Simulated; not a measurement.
# Ge2As3: a trial structure relaxed, part 2 of 3

Aim: relax Ge2As3 from this start, A-type sesquioxide type (P-3m1, No. 164), and see where it ends.

DFT PBE, scalar-relativistic, plane waves, PAW. The steps go on from the part before.

### Step 3. Coarse relaxation

File input.yaml:

```yaml
crystal:
  lattice:
    - [4.1414583154, 0.0, 0.0]
    - [-2.0707291577, 3.5866081099, 0.0]
    - [0.0, 0.0, 6.4434364146]
  atoms:
    - { symbol: Ge, position: [0.3333333333, 0.6666666667, 0.245] }
    - { symbol: Ge, position: [0.6666666667, 0.3333333333, 0.755] }
    - { symbol: As, position: [0.0, 0.0, 0.0] }
    - { symbol: As, position: [0.3333333333, 0.6666666667, 0.645] }
    - { symbol: As, position: [0.6666666667, 0.3333333333, 0.355] }
basis:
  ecutwfc: 420
kpoints:
  mp_grid: { grid: [6, 6, 4] }
hamiltonian:
  xc: pbe
scf:
  occupations: { method: gaussian, width: 0.1 }
  lower_state_search: "off"
output:
  forces: true
  stress: true
  eigenvalues: true
relax:
  adjacent_minimum: "off"
  f_tol: 0.04
  max_steps: 70
  cell: { stress_tol: 0.4 }
```

Run with:

```
$ dft run input.yaml --threads 1 --pin off --max-ram 2560MiB --backend cpu --events-out ev --progress --plain --runs-dir out
```

The program printed:

```text
Warning: RAYON_NUM_THREADS=1 ignored (pool sized by the plan → 1); use --threads N
Engine: dft, x86_64-unknown-linux-gnu
Pseudopotentials: kind: paw
Pseudopotential: Ge, paw, valence charge 14, recommended cutoff 420 eV (normal), Ge.paw
Pseudopotential: As, paw, valence charge 15, recommended cutoff 420 eV (normal), As.paw
Functional definition: PBE
  parameter kappa = 0.804
  parameter beta = 0.06672455060314922
  exchange = pbe_x(kappa = kappa, mu = beta*pi^2/3)
  correlation = pbe_c(beta = beta)
Crystal: 5 atoms, lattice volume = 95.709 Å³
Basis set: ecut = 420 eV, 1833 PW (Γ), exchange–correlation on 60×60×90 points (8 copies of the dense FFT grid, shifted against one another)
Bands: 44, of which v1, the nominal top of the filled ones, is band 37 counted from 1 (36 counted from 0)
Symmetry: 12 space group operations
Space group: P-3m1 (ITA 164), of the structure as read, at distance tolerance 4.6e-5 Å
k-points: 24 of 144
Non-local potential: Ge, projectors of the file, l = 0: 2, l = 1: 2, l = 2: 3, l = 3: 1
Non-local potential: As, projectors of the file, l = 0: 2, l = 1: 2, l = 2: 3, l = 3: 1
PAW form: soft (Blöchl's): semilocal exchange-correlation on the pseudo side does not see the compensation charge
PAW one-centre angular grid: Ge, 590 points (default); XC on 64 Gauss nodes
PAW one-centre angular grid: As, 590 points (default); XC on 64 Gauss nodes
Initial density: superposition of atomic densities (neutral atoms: chi_scale 0, normalization atom), corrected by the library's trained network
Initial wavefunctions: pseudopotential atomic-orbital guess
Functional: x = pbe(κ = 0.804, μ = 0.2195149727645171), c = pbe(β = 0.06672455060314922)
SCF iter   1: F=—  HF=-23155.790291 eV  |F-HF|=—  |Δ(HF+E_count)|=         —  Δρ=3.99e-3  dr2=5.92e-2  ethr=1.77e-3  ⟨swp⟩=5.8  Hψ=3779  notcnv=0
preconditioner: auto → LDOS  [metal: Δε(μ)=0.008 eV  Ē_g=18.082 eV  σ=0.100 eV  W_gap=0.04  n_scr=22 (ndim 8)  ℏωp=24.9 eV  f_vac=0.020  D(μ)=5.03/eV (n_scr^D=42)  β→1.0]
SCF iter   2: F=—  HF=-23155.782111 eV  |F-HF|=—  |Δ(HF+E_count)|=   8.18e-3  Δρ=2.05e-3  dr2=1.04e-2  ethr=8.11e-5  ⟨swp⟩=1.0  Hψ=1248  notcnv=0  defer=2
SCF iter   3: F=—  HF=-23155.781433 eV  |F-HF|=—  |Δ(HF+E_count)|=   6.78e-4  Δρ=1.46e-3  dr2=4.88e-3  ethr=1.43e-5  ⟨swp⟩=2.0  Hψ=1524  notcnv=0  defer=2
SCF iter   4: F=—  HF=-23155.779811 eV  |F-HF|=—  |Δ(HF+E_count)|=   1.62e-3  Δρ=2.82e-4  dr2=1.52e-4  ethr=6.68e-6  ⟨swp⟩=2.0  Hψ=1526  notcnv=0  defer=2
SCF iter   5: F=—  HF=-23155.779782 eV  |F-HF|=—  |Δ(HF+E_count)|=   2.88e-5  Δρ=1.05e-4  dr2=1.11e-5  ethr=2.08e-7  ⟨swp⟩=2.0  Hψ=1647  notcnv=0  defer=2
SCF iter   6: F=—  HF=-23155.779840 eV  |F-HF|=—  |Δ(HF+E_count)|=   5.78e-5  Δρ=3.18e-5  dr2=1.43e-6  ethr=1.52e-8  ⟨swp⟩=2.0  Hψ=1647  notcnv=0  defer=2
SCF iter   7: F=—  HF=-23155.779840 eV  |F-HF|=—  |Δ(HF+E_count)|=   3.34e-7  Δρ=1.23e-5  dr2=2.37e-7  ethr=1.95e-9  ⟨swp⟩=2.0  Hψ=1645  notcnv=0  defer=2
SCF iter   8: F=-23155.779840 eV  HF=-23155.779840 eV  |F-HF|=8.23e-9  |Δ(HF+E_count)|=   3.30e-8  Δρ=3.17e-6  dr2=1.54e-8  ethr=1.37e-10  ⟨swp⟩=8.3  Hψ=3936  notcnv=0
SCF 1 converged in 8 iterations: F = -23155.779840 eV  dr2 = 1.54e-8
relax step   1: F+E_penalty+E_count = -23155.77983986 eV  Δ(F+E_penalty+E_count) = +0.000e0 eV  max|allowed force component| = 1.615e0 eV/Å  Δτ_max = 0.0000 Å  P = +12.531 GPa  Ω = 95.709 Å³  (8 SCF iters, dr2 threshold 1.00e-7 eV, accepted)
Crystal: 5 atoms, lattice volume = 107.757 Å³
Basis set: ecut = 420 eV, 2105 PW (Γ), exchange–correlation on 60×60×90 points (8 copies of the dense FFT grid, shifted against one another)
Initial density: handed on by an earlier stage of this run
Initial wavefunctions: those handed on with the density
iter 1 solved again at ethr=8.24e-5 eV; its pass at ethr=3.10e-3 eV (dr2=6.01e-2 eV) is discarded
SCF iter   1: F=—  HF=-23156.481739 eV  |F-HF|=—  |Δ(HF+E_count)|=         —  Δρ=6.83e-3  dr2=5.96e-2  ethr=8.24e-5  ⟨swp⟩=1.3  Hψ=5734  notcnv=0
preconditioner: auto → LDOS  [metal: Δε(μ)=0.045 eV  Ē_g=8.676 eV  σ=0.100 eV  W_gap=0.24  n_scr=34 (ndim 8)  ℏωp=17.2 eV  f_vac=0.041  D(μ)=4.27/eV (n_scr^D=34)  β→1.0]
SCF iter   2: F=—  HF=-23156.479065 eV  |F-HF|=—  |Δ(HF+E_count)|=   2.67e-3  Δρ=3.25e-3  dr2=1.66e-2  ethr=8.17e-5  ⟨swp⟩=2.0  Hψ=1752  notcnv=0
SCF iter   3: F=—  HF=-23156.475301 eV  |F-HF|=—  |Δ(HF+E_count)|=   3.76e-3  Δρ=8.90e-4  dr2=2.44e-3  ethr=2.28e-5  ⟨swp⟩=2.0  Hψ=2093  notcnv=0
SCF iter   4: F=—  HF=-23156.475027 eV  |F-HF|=—  |Δ(HF+E_count)|=   2.74e-4  Δρ=3.83e-4  dr2=2.67e-4  ethr=3.34e-6  ⟨swp⟩=2.8  Hψ=1954  notcnv=0
SCF iter   5: F=—  HF=-23156.474934 eV  |F-HF|=—  |Δ(HF+E_count)|=   9.28e-5  Δρ=9.91e-5  dr2=1.67e-5  ethr=3.66e-7  ⟨swp⟩=2.0  Hψ=1720  notcnv=0
SCF iter   6: F=—  HF=-23156.474929 eV  |F-HF|=—  |Δ(HF+E_count)|=   5.62e-6  Δρ=2.55e-5  dr2=7.79e-7  ethr=2.28e-8  ⟨swp⟩=2.0  Hψ=1940  notcnv=0
SCF iter   7: F=-23156.474929 eV  HF=-23156.474929 eV  |F-HF|=9.40e-9  |Δ(HF+E_count)|=   1.75e-7  Δρ=8.65e-6  dr2=9.10e-8  ethr=6.85e-10  ⟨swp⟩=5.6  Hψ=4519  notcnv=0
SCF 2 converged in 7 iterations: F = -23156.474929 eV  dr2 = 9.10e-8
relax step   2: F+E_penalty+E_count = -23156.47492902 eV  Δ(F+E_penalty+E_count) = -6.951e-1 eV  max|allowed force component| = 5.317e-1 eV/Å  Δτ_max = 0.1083 Å  P = +0.757 GPa  Ω = 107.757 Å³  energy of the carried Pulay correction = -2.178e-3 eV  (7 SCF iters, dr2 threshold 5.00e-7 eV, accepted)
Crystal: 5 atoms, lattice volume = 107.392 Å³
Basis set: ecut = 420 eV, 2103 PW (Γ), exchange–correlation on 60×60×90 points (8 copies of the dense FFT grid, shifted against one another)
iter 1 solved again at ethr=6.32e-5 eV; its pass at ethr=3.10e-3 eV (dr2=4.61e-2 eV) is discarded
SCF iter   1: F=—  HF=-23156.612412 eV  |F-HF|=—  |Δ(HF+E_count)|=         —  Δρ=5.13e-3  dr2=4.14e-2  ethr=6.32e-5  ⟨swp⟩=1.0  Hψ=4913  notcnv=0
preconditioner: auto → LDOS  [metal: Δε(μ)=0.013 eV  Ē_g=8.618 eV  σ=0.100 eV  W_gap=0.07  n_scr=34 (ndim 8)  ℏωp=17.2 eV  f_vac=0.036  D(μ)=2.67/eV (n_scr^D=22)  β→1.0]
SCF iter   2: F=—  HF=-23156.608727 eV  |F-HF|=—  |Δ(HF+E_count)|=   3.68e-3  Δρ=2.32e-3  dr2=1.21e-2  ethr=5.67e-5  ⟨swp⟩=2.0  Hψ=1752  notcnv=0
SCF iter   3: F=—  HF=-23156.605779 eV  |F-HF|=—  |Δ(HF+E_count)|=   2.95e-3  Δρ=4.67e-4  dr2=7.29e-4  ethr=1.66e-5  ⟨swp⟩=2.0  Hψ=1594  notcnv=0
SCF iter   4: F=—  HF=-23156.605667 eV  |F-HF|=—  |Δ(HF+E_count)|=   1.13e-4  Δρ=9.87e-5  dr2=2.48e-5  ethr=9.99e-7  ⟨swp⟩=2.0  Hψ=1498  notcnv=0
SCF iter   5: F=—  HF=-23156.605588 eV  |F-HF|=—  |Δ(HF+E_count)|=   7.89e-5  Δρ=3.93e-5  dr2=2.09e-6  ethr=3.39e-8  ⟨swp⟩=2.0  Hψ=1922  notcnv=0
SCF iter   6: F=-23156.605587 eV  HF=-23156.605586 eV  |F-HF|=5.70e-8  |Δ(HF+E_count)|=   1.34e-6  Δρ=1.15e-5  dr2=1.29e-7  ethr=6.85e-10  ⟨swp⟩=7.1  Hψ=5191  notcnv=0
SCF 3 converged in 6 iterations: F = -23156.605587 eV  dr2 = 1.29e-7
relax step   3: F+E_penalty+E_count = -23156.60558651 eV  Δ(F+E_penalty+E_count) = -1.307e-1 eV  max|allowed force component| = 2.897e-1 eV/Å  Δτ_max = 0.1135 Å  P = +0.082 GPa  Ω = 107.392 Å³  energy of the carried Pulay correction = -2.116e-3 eV  (6 SCF iters, dr2 threshold 5.00e-7 eV, accepted)
[... from here on, the SCF cycles and remarks between the steps are left out ...]
relax step   4: F+E_penalty+E_count = -23156.66194298 eV  Δ(F+E_penalty+E_count) = -5.636e-2 eV  max|allowed force component| = 1.280e-1 eV/Å  Δτ_max = 0.1274 Å  P = +0.021 GPa  Ω = 107.334 Å³  energy of the carried Pulay correction = -2.106e-3 eV  (6 SCF iters, dr2 threshold 5.00e-7 eV, accepted)
relax step   5: F+E_penalty+E_count = -23156.70872513 eV  Δ(F+E_penalty+E_count) = -4.678e-2 eV  max|allowed force component| = 2.129e-1 eV/Å  Δτ_max = 0.1134 Å  P = +0.146 GPa  Ω = 108.169 Å³  energy of the carried Pulay correction = -2.248e-3 eV  (5 SCF iters, dr2 threshold 5.00e-7 eV, accepted)
relax step   6: F+E_penalty+E_count = -23156.87011016 eV  Δ(F+E_penalty+E_count) = -1.614e-1 eV  max|allowed force component| = 4.986e-1 eV/Å  Δτ_max = 0.1950 Å  P = +1.314 GPa  Ω = 109.632 Å³  energy of the carried Pulay correction = -2.494e-3 eV  (6 SCF iters, dr2 threshold 5.00e-7 eV, accepted)
relax step   7: F+E_penalty+E_count = -23156.98751169 eV  Δ(F+E_penalty+E_count) = -1.174e-1 eV  max|allowed force component| = 1.285e-1 eV/Å  Δτ_max = 0.1958 Å  P = +3.235 GPa  Ω = 111.843 Å³  energy of the carried Pulay correction = -2.860e-3 eV  (6 SCF iters, dr2 threshold 5.00e-7 eV, accepted)
relax step   8: F+E_penalty+E_count = -23157.06860255 eV  Δ(F+E_penalty+E_count) = -8.109e-2 eV  max|allowed force component| = 1.008e-1 eV/Å  Δτ_max = 0.0423 Å  P = +1.029 GPa  Ω = 116.384 Å³  energy of the carried Pulay correction = -3.587e-3 eV  (6 SCF iters, dr2 threshold 5.00e-7 eV, accepted)
relax step   9: F+E_penalty+E_count = -23157.11052160 eV  Δ(F+E_penalty+E_count) = -4.192e-2 eV  max|allowed force component| = 9.159e-2 eV/Å  Δτ_max = 0.1013 Å  P = -0.896 GPa  Ω = 120.843 Å³  energy of the carried Pulay correction = -4.272e-3 eV  (6 SCF iters, dr2 threshold 5.00e-7 eV, accepted)
relax step  10: F+E_penalty+E_count = -23157.11618622 eV  Δ(F+E_penalty+E_count) = -5.665e-3 eV  max|allowed force component| = 4.493e-2 eV/Å  Δτ_max = 0.0110 Å  P = -0.302 GPa  Ω = 119.704 Å³  energy of the carried Pulay correction = -4.099e-3 eV  (5 SCF iters, dr2 threshold 5.00e-7 eV, accepted)
relax step  11: F+E_penalty+E_count = -23157.11759449 eV  Δ(F+E_penalty+E_count) = -1.408e-3 eV  max|allowed force component| = 1.488e-2 eV/Å  Δτ_max = 0.0166 Å  P = +0.028 GPa  Ω = 119.381 Å³  energy of the carried Pulay correction = -4.050e-3 eV  (5 SCF iters, dr2 threshold 1.26e-7 eV, accepted)
Basis set: ecut = 420 eV, 2369 PW (Γ), exchange–correlation on 64×64×96 points (8 copies of the dense FFT grid, shifted against one another)
Initial wavefunctions: pseudopotential atomic-orbital guess (no wavefunctions were taken with the density)
iter 1 solved again at ethr=6.66e-7 eV; its pass at ethr=3.10e-3 eV (dr2=4.86e-4 eV) is discarded
SCF iter   1: F=—  HF=-23157.034898 eV  |F-HF|=—  |Δ(HF+E_count)|=         —  Δρ=2.95e-3  dr2=4.08e-4  ethr=6.66e-7  ⟨swp⟩=2.1  Hψ=5936  notcnv=0
preconditioner: auto → LDOS  [metal: Δε(μ)=0.039 eV  Ē_g=8.536 eV  σ=0.100 eV  W_gap=0.22  n_scr=34 (ndim 8)  ℏωp=16.3 eV  f_vac=0.043  D(μ)=1.85/eV (n_scr^D=8)  β→1.0]
SCF iter   2: F=—  HF=-23157.130532 eV  |F-HF|=—  |Δ(HF+E_count)|=   9.56e-2  Δρ=3.01e-4  dr2=1.81e-4  ethr=5.60e-7  ⟨swp⟩=2.8  Hψ=1611  notcnv=0
SCF iter   3: F=—  HF=-23157.130200 eV  |F-HF|=—  |Δ(HF+E_count)|=   3.32e-4  Δρ=1.94e-4  dr2=2.31e-5  ethr=2.48e-7  ⟨swp⟩=2.0  Hψ=1574  notcnv=0
SCF iter   4: F=—  HF=-23157.130498 eV  |F-HF|=—  |Δ(HF+E_count)|=   2.98e-4  Δρ=6.53e-5  dr2=4.43e-6  ethr=3.17e-8  ⟨swp⟩=2.0  Hψ=1574  notcnv=0
SCF iter   5: F=—  HF=-23157.130510 eV  |F-HF|=—  |Δ(HF+E_count)|=   1.20e-5  Δρ=1.90e-5  dr2=8.16e-7  ethr=6.07e-9  ⟨swp⟩=2.0  Hψ=1574  notcnv=0
SCF iter   6: F=—  HF=-23157.130510 eV  |F-HF|=—  |Δ(HF+E_count)|=   8.16e-8  Δρ=4.11e-6  dr2=2.41e-8  ethr=1.12e-9  ⟨swp⟩=2.0  Hψ=1932  notcnv=0
SCF iter   7: F=-23157.130510 eV  HF=-23157.130510 eV  |F-HF|=6.73e-10  |Δ(HF+E_count)|=  9.09e-10  Δρ=1.02e-6  dr2=1.33e-9  ethr=4.38e-12  ⟨swp⟩=2.9  Hψ=4048  notcnv=0
SCF 12 converged in 7 iterations: F = -23157.130510 eV  dr2 = 1.33e-9
relax step  12: F+E_penalty+E_count = -23157.13051008 eV  Δ(F+E_penalty+E_count) = -1.292e-2 eV  max|allowed force component| = 1.616e-2 eV/Å  Δτ_max = 0.0000 Å  P = +0.251 GPa  Ω = 119.381 Å³  stress off target by 2.72e-1 GPa  SCF on the basis re-selected at this cell (its energy is not comparable with the rows above)  (7 SCF iters)
basis re-selected at this cell: Δ(F+E_penalty+E_count) = -1.292e-2 eV, ΔP = +0.223 GPa vs the last step (what re-selecting the basis moved, of the pressure what is left beyond the Pulay correction that the steps carried, after the strain that the cell walked since its last selection, with what the two solves' SCF thresholds leave and, on support functions, any second-order correction that the steps lacked; it is no measure of the basis error at this ecutwfc). The dense FFT grid was sized anew with the basis: this SCF ran on 32×32×48 points, the steps before it on 30×30×45, so part of this shift can come from that change (see relax.cell in the input reference). This SCF's stress stands 2.72e-1 GPa from its target on what of the cell is left free (relax.cell.stress_tol is 4.00e-1 GPa) and its largest allowed force component is 1.62e-2 eV/Å (relax.f_tol is 4.00e-2 eV/Å): within both
SCF converged after 7 iterations
Free energy (F): -23157.130510 eV
Harris-Foulkes:  -23157.130510 eV  (|F-HF|=6.73e-10)
Internal energy: -23157.121289 eV  (E = F + TS)
E sigma→0 (E₀):  -23157.125900 eV
Entropy (-TS):   -0.009221 eV (-1.844 meV/atom)
Fermi energy:    8.472849 eV
--- Per-component energies (eV) ---
  E_band       = -1076.780919
  E_kinetic    = 524.829995
  E_local      = -10301.519805  (includes V_loc(G=0)·N_el)
  E_nonlocal   = -1183.220807
  E_hartree    = 5079.097771
  E_xc         = -387.126759
  E_vxc        = -364.128588  (∫ρ·V_xc dr)
  E_paw        = -9534.731406  (= ΣΔE_a)
  E_vpaw       = 89.059483  (= ΣTr[D̂ρ^β])
  E_aug_tail   = 0.000688  (compensation charges beyond the density's cutoff)
  E_ewald      = -7354.450967
  E_smearing   = -0.009221  (= −TS)
  E_closure    = -0.000000  (closes the sum)
  Σ components = -23157.130510   (vs F -23157.130510, Δ=0.00e0)
--- Forces (eV/Å), atoms counted from 1 ---
  atom   1  Ge     0.00000000    -0.00000000    -0.01046528
  atom   2  Ge    -0.00000000     0.00000000     0.01046528
  atom   3  As     0.00000000    -0.00000000     0.00000000
  atom   4  As    -0.00000000     0.00000000    -0.01616286
  atom   5  As     0.00000000    -0.00000000     0.01616286
  max |Σ_I F_I| component: 1.85e-17 eV/Å
--- Stress (GPa, compression-positive) ---
        0.272465       0.000000       0.000000
        0.000000       0.272465      -0.000000
        0.000000      -0.000000       0.208946
  P = ⅓ Tr σ = 0.2513 GPa (2.513 kbar)
--- Band table (eV; the first three rows and the last of 24) ---
  k-point 0: bands = ["-27.4244", "-27.4244", "-27.3838", "-27.3838", "-27.3352", "-27.3352", "-27.3332", "-27.3128", "-27.3128", "-27.2848", "-27.1129", "-27.1129", "-27.0422", "-27.0422", "-27.0192", "-16.2478", "-16.2478", "-16.2457", "-16.2457", "-16.2218", "-16.2218", "-16.2217", "-16.2107", "-16.2034", "-16.2034", "-5.1426", "-3.4382", "0.0953", "1.5503", "3.2632", "5.0178", "5.0178", "6.1911", "6.1911", "6.4611", "8.0127", "8.4958", "8.4958", "8.6361", "9.7678", "9.7678", "10.9072", "11.8522", "11.8522"]
  k-point 1: bands = ["-27.4244", "-27.4244", "-27.3838", "-27.3838", "-27.3352", "-27.3352", "-27.3332", "-27.3128", "-27.3128", "-27.2848", "-27.1129", "-27.1129", "-27.0422", "-27.0422", "-27.0192", "-16.2478", "-16.2478", "-16.2457", "-16.2457", "-16.2220", "-16.2217", "-16.2217", "-16.2104", "-16.2034", "-16.2034", "-5.0496", "-3.6808", "0.5514", "1.5926", "2.9457", "5.0362", "5.0362", "5.9387", "6.2501", "6.2501", "8.0722", "8.2141", "8.2141", "9.0757", "9.7036", "9.7036", "11.2262", "12.4180", "12.4180"]
  k-point 2: bands = ["-27.4244", "-27.4244", "-27.3838", "-27.3838", "-27.3352", "-27.3352", "-27.3332", "-27.3128", "-27.3128", "-27.2848", "-27.1129", "-27.1129", "-27.0422", "-27.0422", "-27.0192", "-16.2478", "-16.2478", "-16.2457", "-16.2457", "-16.2223", "-16.2216", "-16.2216", "-16.2101", "-16.2035", "-16.2035", "-4.9258", "-3.9335", "1.0893", "1.8416", "2.2968", "5.0548", "5.0548", "5.6209", "6.3203", "6.3203", "7.8334", "7.9617", "7.9617", "9.6334", "9.6334", "9.8714", "11.4247", "12.7552", "13.1218"]
  k-point 23: bands = ["-27.4542", "-27.4096", "-27.4096", "-27.3536", "-27.3365", "-27.3302", "-27.3302", "-27.3111", "-27.2971", "-27.2971", "-27.1127", "-27.1127", "-27.0423", "-27.0423", "-27.0190", "-16.2506", "-16.2425", "-16.2425", "-16.2369", "-16.2297", "-16.2167", "-16.2167", "-16.2144", "-16.2144", "-16.2029", "-2.8907", "-2.8907", "-2.1753", "0.1104", "0.1104", "3.1704", "5.7172", "5.7172", "6.7449", "7.1073", "7.1073", "9.3103", "9.3103", "9.3967", "11.3825", "11.3825", "13.1247", "13.3916", "14.5130"]
--- Relaxed structure (11 steps of the walk, 11 accepted, 1 SCFs on fresh bases) ---
  F+E_penalty+E_count = -23157.13051008 eV   max|allowed force component| = 1.616e-2 eV/Å   (the final SCF, on the basis selected at the relaxed cell)
  cell:  # Å, volume = 119.3814 Å³
    - [4.490959985481371, 0.0, -9.299813775806617e-34]
    - [-2.2454799927406857, 3.889285434806261, -1.07456934047404e-31]
    - [-1.4468999605476335e-33, -1.9388459471338289e-31, 6.834831801814826]
  atoms:
    - { symbol: Ge, position: [0.3333333333333333, 0.6666666666666666, 0.14535445990904] }
    - { symbol: Ge, position: [0.6666666666666666, 0.3333333333333333, 0.8546455400909602] }
    - { symbol: As, position: [2.7005514435948535e-34, -6.443736986210636e-35, -3.607592762988762e-18] }
    - { symbol: As, position: [0.3333333333333333, 0.6666666666666666, 0.5219991275590349] }
    - { symbol: As, position: [0.6666666666666666, 0.3333333333333333, 0.4780008724409651] }
```

It took 99 s on 1 thread of Intel Xeon Platinum 8259CL at 2.50GHz (Skylake/Cascade Lake), shared host; peak memory 0.47 GiB.

The steps of the relaxation:

```csv
step,E - E(step 1) (eV/cell),largest force component (eV/Å),pressure (GPa),volume (Å³)
1,0.0000,1.6150,12.53,95.71
2,-0.6951,0.5317,0.76,107.76
3,-0.8257,0.2897,0.08,107.39
4,-0.8821,0.1280,0.02,107.33
5,-0.9289,0.2129,0.15,108.17
6,-1.0903,0.4986,1.31,109.63
7,-1.2077,0.1285,3.24,111.84
8,-1.2888,0.1008,1.03,116.38
9,-1.3307,0.0916,-0.90,120.84
10,-1.3363,0.0449,-0.30,119.70
11,-1.3378,0.0149,0.03,119.38
12,-1.3507,0.0162,0.25,119.38
```

Step 1 is the start. Step 12 repeats the geometry before it on a plane-wave basis chosen anew for that cell, so its energy need not be comparable with the rows above.

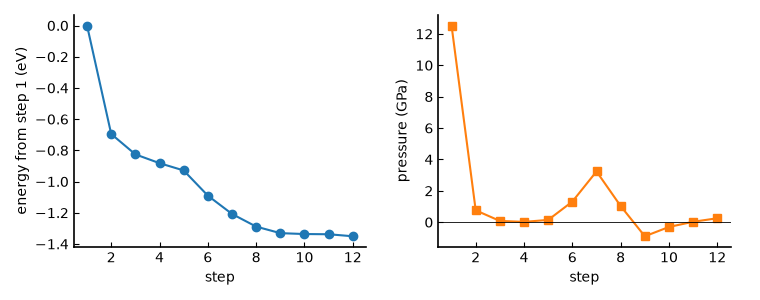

Energy and pressure along the relaxation.

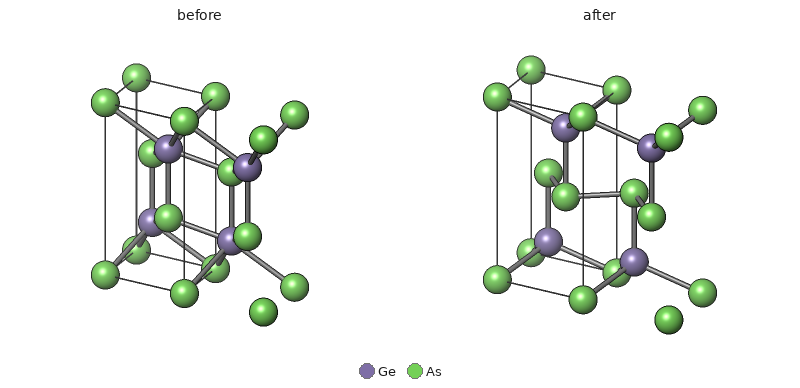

The structure before (left) and after (right) the relaxation, drawn at the same scale.

|  | before | after | change |
| --- | --- | --- | --- |
| a (Å) | 4.141 | 4.491 | +8.4 % |
| b (Å) | 4.141 | 4.491 | +8.4 % |
| c (Å) | 6.443 | 6.835 | +6.1 % |
| volume (Å³/atom) | 19.14 | 23.88 | +24.7 % |
| shortest distance (Å) | 2.494 | 2.574 | +3.2 % |
| space group (0.01 Å) | P-3m1 | P-3m1 | same |

The run keeps the 12 symmetry operations of the start, so it could not have lowered the symmetry.

(Part 2 of 3 ends here.)
